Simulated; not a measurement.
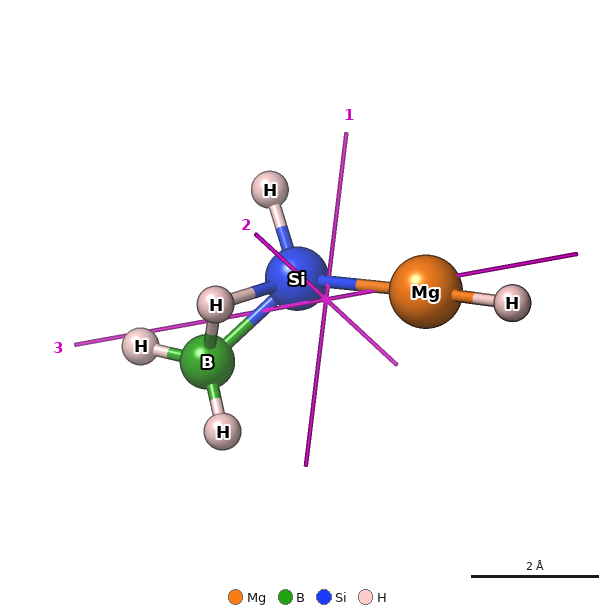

The three principal axes of inertia are drawn and numbered. Distant atoms are faded towards the background colour. The geometry was computed by an optimisation with PBE-D4/def2-SVP. No frequency run is at hand to confirm it as a minimum. Masses are those of the most abundant isotopes; constants are for the rigid equilibrium geometry.

Which line is the a axis (least moment of inertia), which b and which c?

Answer. a is line 3, b is line 1, c is line 2; the moments are 24.6, 173, 194 u Å².

What kind of rotor is it, and what are its rotational constants in GHz?

Answer. An asymmetric top (C1): A = 20.5, B = 2.92, C = 2.61 GHz. Ray's parameter κ is −0.96, close to the prolate limit.

Cost: the calculation behind this (8 atoms in its input) took 14 s (wall time) on 2 threads of Arm Neoverse V1. The host was shared, and the program was a development build.
